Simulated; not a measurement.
**CH7NO2Si2 (SMILES N[Si]1(O[SiH3])CO1): density, localisation and related maps**

Input file:

```
crystal:
  periodic: [false, false, false]
  atoms:
    - { symbol: "N", position_ang: [-1.6275, 0.6268, -1.2952] }
    - { symbol: Si, position_ang: [-0.9838, -0.3019, -0.0999] }
    - { symbol: O, position_ang: [0.5658, -0.5428, -0.5254] }
    - { symbol: Si, position_ang: [1.8308, -1.6842, -0.2512] }
    - { symbol: C, position_ang: [-0.6613, 1.439, 1.4118] }
    - { symbol: O, position_ang: [-1.3174, 0.2408, 1.3499] }
    - { symbol: H, position_ang: [-0.988, 1.4134, -1.5222] }
    - { symbol: H, position_ang: [-2.4483, 1.1489, -0.9087] }
    - { symbol: H, position_ang: [2.9817, -1.3412, -0.976] }
    - { symbol: H, position_ang: [2.0853, -1.7526, 1.2204] }
    - { symbol: H, position_ang: [1.2325, -3.0157, -0.6626] }
    - { symbol: H, position_ang: [-1.0246, 2.2753, 0.8456] }
    - { symbol: H, position_ang: [0.3753, 1.4595, 1.4282] }
basis:
  gaussian: { orbitals: def2-SVP }
hamiltonian:
  xc: hf
relax:
  f_tol: 0.015
  max_steps: 40
output:
  orbitals: {}
```

Launched as:

```sh
dft run input.yaml --threads 2 --pin off --max-ram 3072MiB --backend cpu --events-out ev --progress --plain --runs-dir out
```

The fields are those of the relaxed geometry.

Computed with an electronic-structure code, RHF/def2-SVP.

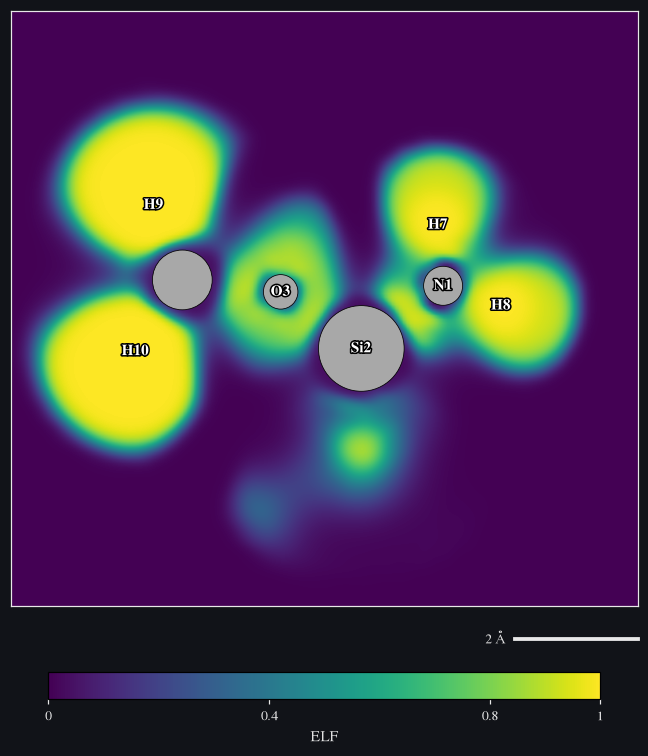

Figure 1. ELF on the plane of atoms Si2, N1 and H8. Grey discs cover the atomic cores.

Question: Read the bonding off the picture.

Answer: The section cuts through N, Si, O and H sites.
Si–O (1.62 Å): the ELF peaks at about 0.90 between the atoms; a shared but strongly polarised pair.
Si–N (1.68 Å): the ELF peaks at about 0.90 between the atoms (a polar covalent bond).
N–H (1.00 Å): the ELF climbs to about 1 towards the hydrogen, as it does in any bond to H; a covalent bond by its length.
The ELF also peaks beside O3, away from the bonds: lone-pair regions.

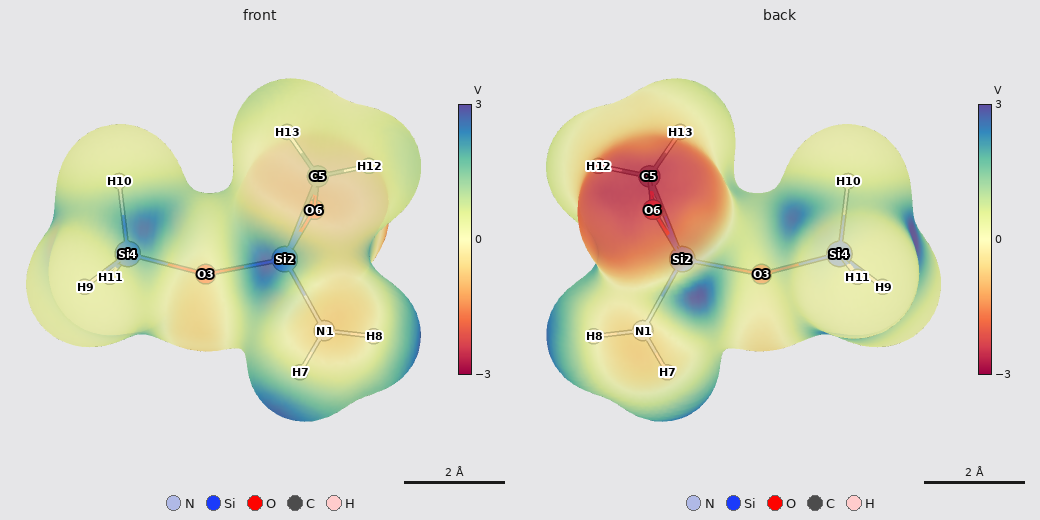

Figure 2. The molecular electrostatic potential painted on the density surface at 0.004 e/bohr³, seen from the front and from behind; red is negative and blue positive.

Question: Where is the surface potential most negative and most positive?

Answer: The most negative region (about −2.6 V) lies over O6, the most positive (about +2.8 V) over Si2 and Si4. O6 is a likely acceptor of a hydrogen bond.

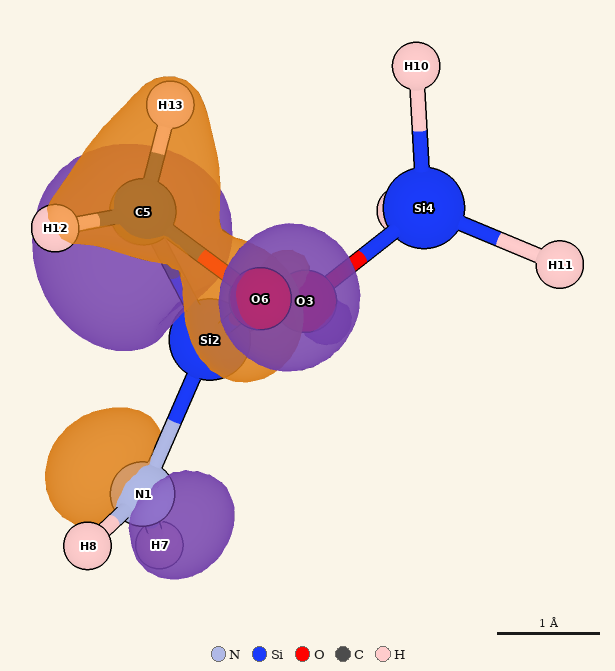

Figure 3. The HOMO at ±0.15 Å⁻³ᐟ² (orange and purple are the two phases), seen at an oblique angle.

Question: Where does this orbital lie, and at what energy?

Answer: It lies mainly on C5 (about 35 %), O6 (about 25 %), Si2 (about 20 %) and N1 (about 10 %). Its energy is −10.15 eV.

Cost: a run of the calculation behind this (13 atoms in its input) took 45 s of wall time on 2 threads of Intel Xeon Platinum 8488C (Sapphire Rapids). The host was shared with other jobs. The program was a development build.
